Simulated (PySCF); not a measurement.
**C5H6F3NSi (SMILES N#CC[SiH2]CC(F)=C(F)F): density, localisation and related maps**

```xyz
16

N    -3.1394   -1.6083    1.1037
C    -2.8119   -0.6665    0.5431
C    -2.3652    0.4947   -0.1615
Si   -0.6342    0.2023   -0.9377
C     0.5322   -0.2786    0.5107
C     1.9152   -0.4624    0.0214
F     2.1041   -1.5161   -0.7996
C     2.9483    0.3327    0.2691
F     2.8565    1.4062    1.0552
F     4.1810    0.2001   -0.2045
H    -3.0884    0.7278   -0.9430
H    -2.3395    1.3350    0.5346
H    -0.1894    1.4669   -1.5290
H    -0.6906   -0.8865   -1.9100
H     0.5298    0.4788    1.2922
H     0.1840   -1.2171    0.9462
```

Geometry: GFN2-xTB.

Computed with PySCF, PBE0/pcSseg-1, SCF density, gas phase, non-relativistic.

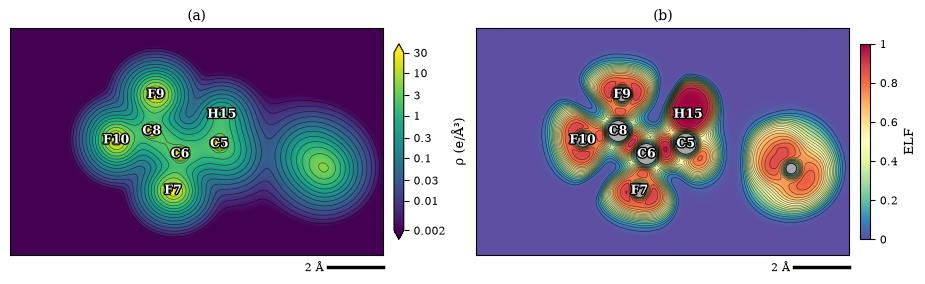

Figure 1. (a) electron density; (b) electron localisation function on the plane of atoms F9, C8 and F10. Grey discs cover the atomic cores in the ELF map.

> What does the map show?

- The plane passes through C, F and H nuclei.
- C–C (1.33 Å): ρ at the midpoint is about 2.3 e/Å³; the ELF peaks at about 0.90 between the atoms; a short, multiple covalent bond.
- C–F (1.33 Å): the density is about 2.4 e/Å³ at the midpoint; the ELF peaks at about 0.85 between the atoms, as expected for a polar covalent bond.
- C–H (1.09 Å): ρ at the midpoint is about 2 e/Å³; the ELF climbs to about 1 towards the hydrogen, as it does in any bond to H (a covalent bond by its length).
- C–C (1.48 Å): ρ at the midpoint is about 1.8 e/Å³; the ELF peaks at about 0.95 between the atoms: a covalent bond.
- The ELF also peaks beside F7, N1, F10 and F9, away from the bonds: lone-pair regions.

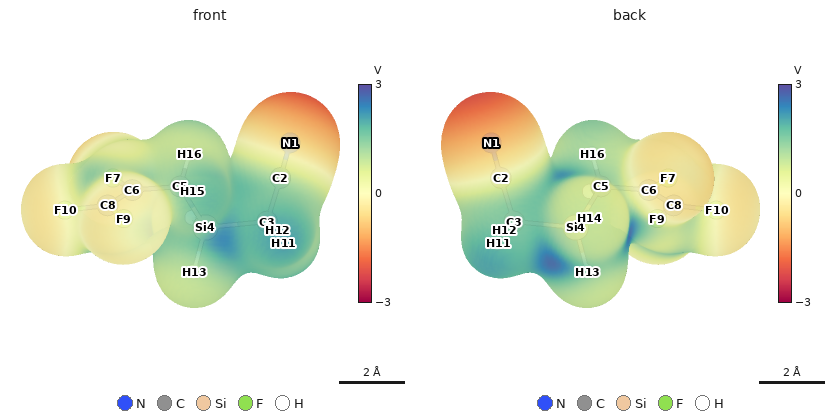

Figure 2. The molecular electrostatic potential painted on the density surface at 0.004 e/bohr³, seen from the front and from behind; red is negative and blue positive.

> Describe the electrostatic potential map.

The most negative region (about −2.0 V, or −46 kcal/mol for a unit charge) lies over N1, the most positive (about +2.5 V, or +58 kcal/mol for a unit charge) over Si4. N1 is a likely acceptor of a hydrogen bond.

Run time: the PBE0/pcSseg-1 NMR shielding run behind this (16 atoms in its input) took 81 s on one thread of Arm Neoverse N1, with a peak memory of 1 GiB. The host was shared, so the time is rough.
